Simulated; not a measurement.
## Run report: H$_{2}$F$_{2}$, single-point calculation

- system: H$_{2}$F$_{2}$
- method: B97M-V/def2-SVPD, RKS

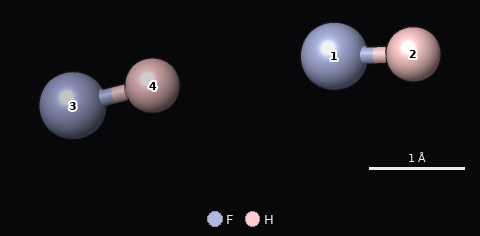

Figure 1. The structure as given in the input (ball-and-stick view, seen at a tilt; atoms are numbered from 1 in the order of the input).

Input
```yaml
crystal:
  periodic: [false, false, false]
  atoms:
    - {symbol: F, position_ang: [0.513670, 0.057030, 0.775030]}
    - {symbol: H, position_ang: [1.153510, 0.158740, 1.446170]}
    - {symbol: F, position_ang: [-1.246770, -0.154250, -1.729930]}
    - {symbol: H, position_ang: [-0.753730, -0.104660, -0.935360]}
basis:
  gaussian: {orbitals: def2-SVPD}
hamiltonian: {xc: {name: B97M-V}}
```

Run on 1 thread of Intel Xeon @ 2.50GHz (Skylake/Cascade Lake), 189 GiB of memory available, shared host.

Launched with:
```bash
dft run run.yaml --threads 1 --pin off --max-ram 2610MiB --events-out events.jsonl --progress --plain --runs-dir runs
```

Log
```
Functional definition: B97M-V
  name "B97M-V"
  parameter cx00 = 1.000
  parameter cx01 = 1.308
  parameter cx02 = 1.901
  parameter cx10 = 0.416
  parameter cx11 = 3.070
  parameter css00 = 1.000
  parameter css02 = -1.855
  parameter css10 = -5.668
  parameter css32 = -20.497
  parameter css42 = -20.364
  parameter cos00 = 1.000
  parameter cos01 = 1.573
  parameter cos03 = -6.298
  parameter cos10 = 2.535
  parameter cos32 = -6.427
  parameter b = 6.0
  parameter c = 0.01
  gx(w, u) = cx00 + cx01*u + cx02*u^2 + (cx10 + cx11*u)*w
  gss(w, u) = css00 + css02*u^2 + css10*w + (css32*w^3 + css42*w^4)*u^2
  gos(w, u) = cos00 + cos01*u + cos03*u^3 + cos10*w + cos32*w^3*u^2
  exchange = spin_sum(e_x_unif_s*gx(b97_w, b97_u_x))
  correlation = spin_sum(e_c_pw_mod_same_spin*gss(b97_w, b97_u_same))
      + integral(e_c_pw_mod_opposite_spin*gos(b97_w_opposite, b97_u_opposite)) + vv10(b, c)
498 factors; their error is unknown
mean field evaluation 1: about -5457.6116 eV, gradient 4.4e1 eV
mean field evaluation 2: about -5452.4399 eV, gradient 7.3e1 eV
mean field evaluation 4: about -5460.4569 eV, gradient 9.8e-1 eV
mean field evaluation 8: about -5460.4396 eV, gradient 1.3e-1 eV
mean field -5460.43965602 eV, -200.6674561398 hartree, gradient 3.0e-5 eV, S^2 0.000000; 0 other end points of the search recorded, 0 dependent functions left out
reference -5460.43971297 eV, -200.6674582326 hartree; 10, 10 occupied and 52, 52 virtual orbitals, 498 factors
Total energy: -5460.43971297 eV, -200.6674582326 hartree
```

Summary

```json
{"quantity": "outcome", "value": "converged"}
{"quantity": "total energy", "value": "−200.667458 hartree"}
{"quantity": "basis functions", "value": "62"}
{"quantity": "SCF solution under orbital rotations", "value": "stable"}
{"quantity": "wall time", "value": "8.8 s (CPU time 4.1 s; the host was busy)"}
{"quantity": "peak memory", "value": "0.11 GiB"}
```
